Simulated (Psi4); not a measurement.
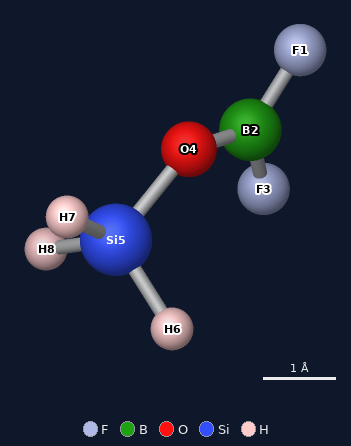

**Figure 1.** The structure as given in the input (ball-and-stick view, seen at a tilt; atoms are numbered from 1 in the order of the input).

Molecular dynamics, with input and output: BSiH₃OF₂ (part 1 of 2)

The run: molecular dynamics of BSiH₃OF₂, SMILES FB(F)O[SiH3]. Method and program: BLYP/cc-pVDZ, RKS (Psi4 1.11).

The geometry comes from this level: PBE0-D4/def2-TZVP (4 decimals).

The input (run_ase.py):
```python
import numpy as np
from ase.calculators.psi4 import Psi4
from ase.io import read
from ase import units
from ase.md.velocitydistribution import MaxwellBoltzmannDistribution, Stationary
from ase.md.verlet import VelocityVerlet

mol = read('bf2h3osi.sdf')
calc = Psi4(atoms=mol, method='blyp', basis='cc-pVDZ', memory='1600MB', num_threads=1, charge=0, multiplicity=1, label='calc')
mol.calc = calc

MaxwellBoltzmannDistribution(mol, temperature_K=1000.0, rng=np.random.default_rng(885))
Stationary(mol)
dyn = VelocityVerlet(mol, 0.5 * units.fs)
def show():
    ep, ek = mol.get_potential_energy(), mol.get_kinetic_energy()
    print(f'step {dyn.nsteps:3d}  Epot {ep:14.6f}  Ekin {ek:9.6f}  Etot {ep + ek:14.6f} eV  T {mol.get_temperature():7.1f} K')
dyn.attach(show)
dyn.run(25)
```

File bf2h3osi.sdf:
```

     RDKit          3D

  8  7  0  0  0  0  0  0  0  0999 V2000
    1.6446   -1.9362    1.0918 F   0  0  0  0  0  0  0  0  0  0  0  0
    0.5857   -1.2617    0.6877 B   0  0  0  0  0  0  0  0  0  0  0  0
   -0.6077   -1.7939    0.9224 F   0  0  0  0  0  0  0  0  0  0  0  0
    0.7266   -0.0844    0.0648 O   0  0  0  0  0  0  0  0  0  0  0  0
   -0.3451    1.0149   -0.5682 Si  0  0  0  0  0  4  0  0  0  0  0  0
   -1.2346    1.5176    0.5061 H   0  0  0  0  0  0  0  0  0  0  0  0
    0.4695    2.1165   -1.1249 H   0  0  0  0  0  0  0  0  0  0  0  0
   -1.1469    0.3700   -1.6355 H   0  0  0  0  0  0  0  0  0  0  0  0
  2  1  1  0
  3  2  1  0
  4  2  1  0
  5  4  1  0
  6  5  1  0
  7  5  1  0
  8  5  1  0
M  END
$$$$
```

Hardware: 1 thread of Intel Xeon @ 2.50GHz (Skylake/Cascade Lake), 96 GiB of memory available, shared host.

Launch command:
```bash
python run_ase.py
```

Output:
```
gradient() will perform analytic gradient computation.

   => Loading Basis Set <=

    Name: CC-PVDZ
    Role: ORBITAL
    Keyword: BASIS

         ---------------------------------------------------------
                                   SCF
                              RKS Reference
                        1 Threads,   1525 MiB Core
         ---------------------------------------------------------

  ==> Geometry <==

    Molecular point group: c1
    Full point group: C1

    Geometry (in Angstrom), charge = 0, multiplicity = 1:

       Center              X                  Y                   Z               Mass
    ------------   -----------------  -----------------  -----------------  -----------------
         F            1.408674082478    -1.447651313444     0.745403838954    18.998403162730
         B            0.316513269386    -0.729045335056     0.347005315165    11.009305360000
         F           -0.909035191073    -1.229389763219     0.731281672269    18.998403162730
         O            0.503127463293     0.474722796196    -0.256430874515    15.994914619570
         SI          -0.652039673169     1.634028336975    -0.883276069368    27.976926534650
         H           -1.355524984823     1.957164438948     0.255154545816     1.007825032230
         H            0.158627344517     2.828104575607    -1.557762445256     1.007825032230
         H           -1.563846559416     0.748972408302    -1.735632289922     1.007825032230

  Running in c1 symmetry.

  Rotational constants: A =      0.28951  B =      0.07174  C =      0.05860 [cm^-1]
  Rotational constants: A =   8679.32849  B =   2150.80479  C =   1756.90790 [MHz]
  Nuclear repulsion =  214.018318433103360

  Charge       = 0
  Multiplicity = 1
  Electrons    = 48
  Nalpha       = 24
  Nbeta        = 24

  ==> Algorithm <==

  SCF Algorithm Type is DF.
  DIIS enabled.
  MOM disabled.
  Fractional occupation disabled.
  Guess Type is SAD.
  Energy threshold   = 1.00e-08
  Density threshold  = 1.00e-08
  Integral threshold = 1.00e-12

  ==> Primary Basis <==

  Basis Set: CC-PVDZ
    Blend: CC-PVDZ
    Number of shells: 41
    Number of basis functions: 89
    Number of Cartesian functions: 94
    Spherical Harmonics?: true
    Max angular momentum: 2

  ==> DFT Potential <==

   => LibXC <=

    Version 7.1.2

   => Composite Functional: BLYP <=

    BLYP GGA Exchange-Correlation Functional

    Deriv               =              1
    GGA                 =           TRUE
    Meta                =          FALSE

    Exchange Hybrid     =          FALSE
    MP2 Hybrid          =          FALSE

   => Exchange Functionals <=

    1.0000     XC_GGA_X_B88

   => Correlation Functionals <=

    1.0000     XC_GGA_C_LYP

   => LibXC Density Thresholds  <==

    XC_GGA_C_LYP:  1.00E-14
    XC_GGA_X_B88:  1.00E-15

   => Molecular Quadrature <=

    Radial Scheme          =       TREUTLER
    Pruning Scheme         =           NONE
    Nuclear Scheme         =       TREUTLER

    Blocking Scheme        =         OCTREE
    BS radius alpha        =              1
    Pruning alpha          =              1
    Radial Points          =             75
    Spherical Points       =            302
    Total Points           =         172958
    Total Blocks           =           1353
    Max Points             =            256
    Max Functions          =             89
    Weights Tolerance      =       1.00E-15

   => Loading Basis Set <=

    Name: (CC-PVDZ AUX)
    Role: JKFIT
    Keyword: DF_BASIS_SCF

  ==> Integral Setup <==

  DFHelper Memory: AOs need 0.029 GiB; user supplied 0.762 GiB.
  SCF_SUBTYPE=INCORE selected. In-core MEM_DF algorithm will be used.
  Using in-core AOs.

  ==> MemDFJK: Density-Fitted J/K Matrices <==

    J tasked:                   Yes
    K tasked:                    No
    wK tasked:                   No
    Memory [MiB]:               780
    Algorithm:                 Core
    Schwarz Cutoff:           1E-12
    Mask sparsity (%):       3.3077
    Fitting Condition:        1E-10

   => Auxiliary Basis Set <=

  Basis Set: (CC-PVDZ AUX)
    Blend: CC-PVDZ-JKFIT
    Number of shells: 159
    Number of basis functions: 461
    Number of Cartesian functions: 529
    Spherical Harmonics?: true
    Max angular momentum: 3

  Cached 100.0% of DFT collocation blocks in 0.355 [GiB].

  Minimum eigenvalue in the overlap matrix is 1.0414260069E-02.
  Reciprocal condition number of the overlap matrix is 2.4730623667E-03.
    Using symmetric orthogonalization.

  ==> Pre-Iterations <==

  SCF Guess: Superposition of Atomic Densities via on-the-fly atomic UHF (no occupation information).

   -------------------------
    Irrep   Nso     Nmo
   -------------------------
     A         89      89
   -------------------------
    Total      89      89
   -------------------------

  ==> Iterations <==

                           Total Energy        Delta E     RMS |[F,P]|

   @DF-RKS iter SAD:  -590.49748364968718   -5.90497e+02   0.00000e+00
   @DF-RKS iter   1:  -590.94162685328263   -4.44143e-01   9.27173e-03 DIIS/ADIIS
   @DF-RKS iter   2:  -589.89402819404631    1.04760e+00   1.96895e-02 DIIS/ADIIS
   @DF-RKS iter   3:  -591.16406307108196   -1.27003e+00   3.31522e-03 DIIS/ADIIS
   @DF-RKS iter   4:  -591.18835295629106   -2.42899e-02   1.77837e-03 DIIS/ADIIS
   @DF-RKS iter   5:  -591.19622779277336   -7.87484e-03   2.92623e-04 DIIS/ADIIS
   @DF-RKS iter   6:  -591.19653475035466   -3.06958e-04   5.24761e-05 DIIS
   @DF-RKS iter   7:  -591.19654704746949   -1.22971e-05   2.09497e-05 DIIS
   @DF-RKS iter   8:  -591.19654813234069   -1.08487e-06   6.92857e-06 DIIS
   @DF-RKS iter   9:  -591.19654828451485   -1.52174e-07   9.33794e-07 DIIS
   @DF-RKS iter  10:  -591.19654828913008   -4.61523e-09   1.99040e-07 DIIS
   @DF-RKS iter  11:  -591.19654828932096   -1.90880e-10   3.34923e-08 DIIS
   @DF-RKS iter  12:  -591.19654828932482   -3.86535e-12   9.28147e-09 DIIS
  Energy and wave function converged.

  ==> Post-Iterations <==

   Electrons on quadrature grid:
      Ntotal   =   48.0000186763 ; deviation = 1.868e-05

    Orbital Energies [Eh]
    ---------------------

    Doubly Occupied:

       1A    -65.551888     2A    -24.303849     3A    -24.297875
       4A    -18.807840     5A     -6.663641     6A     -5.115189
       7A     -3.537153     8A     -3.532926     9A     -3.532851
      10A     -1.097056    11A     -1.071223    12A     -0.916741
      13A     -0.535821    14A     -0.478182    15A     -0.443863
      16A     -0.432306    17A     -0.405289    18A     -0.353853
      19A     -0.350264    20A     -0.346714    21A     -0.344322
      22A     -0.324944    23A     -0.287651    24A     -0.283888

    Virtual:

      25A     -0.038303    26A     -0.005302    27A      0.007457
      28A      0.038247    29A      0.065699    30A      0.084714
      31A      0.181418    32A      0.197008    33A      0.212586
      34A      0.239396    35A      0.243639    36A      0.283229
      37A      0.289898    38A      0.333360    39A      0.354319
      40A      0.386208    41A      0.395910    42A      0.405692
      43A      0.438663    44A      0.498150    45A      0.567280
      46A      0.680636    47A      0.707236    48A      0.743219
      49A      0.785943    50A      0.846703    51A      0.880100
      52A      0.967502    53A      0.978542    54A      1.031256
      55A      1.153556    56A      1.157335    57A      1.162464
      58A      1.166204    59A      1.242025    60A      1.258972
      61A      1.277407    62A      1.329960    63A      1.359458
      64A      1.380719    65A      1.451428    66A      1.498282
      67A      1.591378    68A      1.609946    69A      1.745554
      70A      1.836792    71A      1.883951    72A      1.951593
      73A      2.118592    74A      2.209713    75A      2.602635
      76A      2.661524    77A      2.714614    78A      2.889032
      79A      3.101625    80A      3.460515    81A      3.464824
      82A      3.473240    83A      3.511649    84A      3.634734
      85A      3.636061    86A      3.689337    87A      3.912738
      88A      3.915012    89A      3.983655

    Final Occupation by Irrep:
              A
    DOCC [    24 ]
    NA   [    24 ]
    NB   [    24 ]

  @DF-RKS Final Energy:  -591.19654828932482

   => Energetics <=

    Nuclear Repulsion Energy =            214.0183184331033601
    One-Electron Energy =               -1244.5439765598180202
    Two-Electron Energy =                 494.9606780210857551
    DFT Exchange-Correlation Energy =     -55.6315681836958902
    Empirical Dispersion Energy =           0.0000000000000000
    VV10 Nonlocal Energy =                  0.0000000000000000
    Total Energy =                       -591.1965482893248236

Computation Completed

Properties will be evaluated at   0.000000,   0.000000,   0.000000 [a0]

Properties computed using the SCF density matrix

 Multipole Moments:

 ------------------------------------------------------------------------------------
     Multipole            Electronic (a.u.)      Nuclear  (a.u.)        Total (a.u.)
 ------------------------------------------------------------------------------------

 L = 1.  Multiply by 2.5417464519 to convert [e a0] to [Debye]
 Dipole X            :          2.9233796           -3.3730922           -0.4497127
 Dipole Y            :         -7.5666362            8.4467435            0.8801073
 Dipole Z            :          4.0788602           -4.5927072           -0.5138470
 Magnitude           :                                                    1.1139430

 ------------------------------------------------------------------------------------

	total time  =          7 seconds =       0.12 minutes

         ------------------------------------------------------------
                                   SCF GRAD
         ------------------------------------------------------------

  ==> Geometry <==

    Molecular point group: c1
    Full point group: C1

    Geometry (in Angstrom), charge = 0, multiplicity = 1:

       Center              X                  Y                   Z               Mass
    ------------   -----------------  -----------------  -----------------  -----------------
         F            1.408674082478    -1.447651313444     0.745403838954    18.998403162730
         B            0.316513269386    -0.729045335056     0.347005315165    11.009305360000
         F           -0.909035191073    -1.229389763219     0.731281672269    18.998403162730
         O            0.503127463293     0.474722796196    -0.256430874515    15.994914619570
         SI          -0.652039673169     1.634028336975    -0.883276069368    27.976926534650
         H           -1.355524984823     1.957164438948     0.255154545816     1.007825032230
         H            0.158627344517     2.828104575607    -1.557762445256     1.007825032230
         H           -1.563846559416     0.748972408302    -1.735632289922     1.007825032230

  Nuclear repulsion =  214.018318433103360

  ==> Basis Set <==

  Basis Set: CC-PVDZ
    Blend: CC-PVDZ
    Number of shells: 41
    Number of basis functions: 89
    Number of Cartesian functions: 94
    Spherical Harmonics?: true
    Max angular momentum: 2

  ==> DFJKGrad: Density-Fitted SCF Gradients <==

    Gradient:                    1
    J tasked:                  Yes
    K tasked:                   No
    wK tasked:                  No
    Integrals threads:           1
    Memory [MiB]:             1144
    Schwarz Cutoff:          1E-12
    Fitting Condition:       1E-10

   => Auxiliary Basis Set <=

  Basis Set: (CC-PVDZ AUX)
    Blend: CC-PVDZ-JKFIT
    Number of shells: 159
    Number of basis functions: 461
    Number of Cartesian functions: 529
    Spherical Harmonics?: true
    Max angular momentum: 3

  ==> DFT Potential <==

   => LibXC <=

    Version 7.1.2

   => Composite Functional: BLYP <=

    BLYP GGA Exchange-Correlation Functional

    Deriv               =              1
    GGA                 =           TRUE
    Meta                =          FALSE

    Exchange Hybrid     =          FALSE
    MP2 Hybrid          =          FALSE

   => Exchange Functionals <=

    1.0000     XC_GGA_X_B88

   => Correlation Functionals <=

    1.0000     XC_GGA_C_LYP

   => LibXC Density Thresholds  <==

    XC_GGA_C_LYP:  1.00E-14
    XC_GGA_X_B88:  1.00E-15

   => Molecular Quadrature <=

    Radial Scheme          =       TREUTLER
    Pruning Scheme         =           NONE
    Nuclear Scheme         =       TREUTLER

    Blocking Scheme        =         OCTREE
    BS radius alpha        =              1
    Pruning alpha          =              1
    Radial Points          =             75
    Spherical Points       =            302
    Total Points           =         172958
    Total Blocks           =           1353
    Max Points             =            256
    Max Functions          =             89
    Weights Tolerance      =       1.00E-15

  -Total Gradient:
     Atom            X                  Y                   Z
    ------   -----------------  -----------------  -----------------
       1        0.012347837998    -0.004902376214     0.007838745922
       2       -0.003076835547     0.000792852299    -0.017053616229
       3       -0.014038233742    -0.007060558903     0.010257875495
       4        0.000295330210     0.001924076120     0.006138524874
       5       -0.034064989503     0.024328313532     0.038434155215
       6        0.028663308891    -0.023508366053    -0.039975914628
       7        0.014961997437     0.021553349181    -0.009356440706
       8       -0.004880747620    -0.013326463894     0.004035260653

	total time  =          3 seconds =       0.05 minutes
```

Trajectory as extended XYZ (Å, eV, eV/Å), 26 frames, from step=0 to step=25:
```
8
Properties=species:S:1:pos:R:3:forces:R:3 step=0 energy=-16087.61263
F     1.6446   -1.9362    1.0918    0.9594  -0.5657   0.3424
B     0.5857   -1.2617    0.6877   -0.0004   0.1870  -0.1001
F    -0.6077   -1.7939    0.9224   -1.0760  -0.4651   0.2038
O     0.7266   -0.0844    0.0648    1.2461  -0.2934   0.2094
Si   -0.3451    1.0149   -0.5682   -0.8940   0.8635  -0.4977
H    -1.2346    1.5176    0.5061   -0.2308   0.1502   0.2377
H     0.4695    2.1165   -1.1249    0.1889   0.2608  -0.1324
H    -1.1469    0.3700   -1.6355   -0.2101  -0.1223  -0.2716
8
Properties=species:S:1:pos:R:3:forces:R:3 step=1 energy=-16087.60306
F     1.6449   -1.9383    1.0897    0.9942  -0.5876   0.3343
B     0.5876   -1.2634    0.6853   -0.1444   0.2415  -0.0838
F    -0.6086   -1.7935    0.9269   -0.9703  -0.4224   0.1718
O     0.7267   -0.0840    0.0639    1.2600  -0.3187   0.2006
Si   -0.3446    1.0177   -0.5704   -1.3007   0.6310   0.1964
H    -1.2453    1.5116    0.5369    0.0428   0.0411  -0.1296
H     0.4568    2.1037   -1.1189    0.4001   0.5751  -0.2958
H    -1.1478    0.3560   -1.6146   -0.2985  -0.1449  -0.4039
8
Properties=species:S:1:pos:R:3:forces:R:3 step=2 energy=-16087.57111
F     1.6453   -1.9404    1.0876    1.0209  -0.6052   0.3237
B     0.5894   -1.2650    0.6829   -0.2846   0.2853  -0.0607
F    -0.6095   -1.7932    0.9314   -0.8593  -0.3774   0.1377
O     0.7269   -0.0837    0.0631    1.2670  -0.3336   0.1873
Si   -0.3442    1.0205   -0.5726   -1.6798   0.3576   0.8372
H    -1.2559    1.5057    0.5674    0.2818  -0.0430  -0.4616
H     0.4451    2.0922   -1.1136    0.6107   0.8897  -0.4600
H    -1.1494    0.3417   -1.5948   -0.3731  -0.1588  -0.5151
8
Properties=species:S:1:pos:R:3:forces:R:3 step=3 energy=-16087.52335
F     1.6459   -1.9427    1.0856    1.0380  -0.6177   0.3104
B     0.5912   -1.2666    0.6805   -0.4177   0.3182  -0.0308
F    -0.6106   -1.7930    0.9359   -0.7449  -0.3307   0.1017
O     0.7273   -0.0834    0.0622    1.2669  -0.3384   0.1696
Si   -0.3440    1.0234   -0.5748   -2.0159   0.0637   1.3999
H    -1.2658    1.4997    0.5968    0.4822  -0.1023  -0.7501
H     0.4348    2.0828   -1.1094    0.8040   1.1807  -0.6133
H    -1.1519    0.3270   -1.5761   -0.4285  -0.1594  -0.6001
```

Run time: the Psi4 run behind this (8 atoms in its input) took 4.1 min of wall time on one thread of Intel Xeon Platinum 8259CL (Skylake/Cascade Lake). The machine was shared with other jobs, which can slow a run.
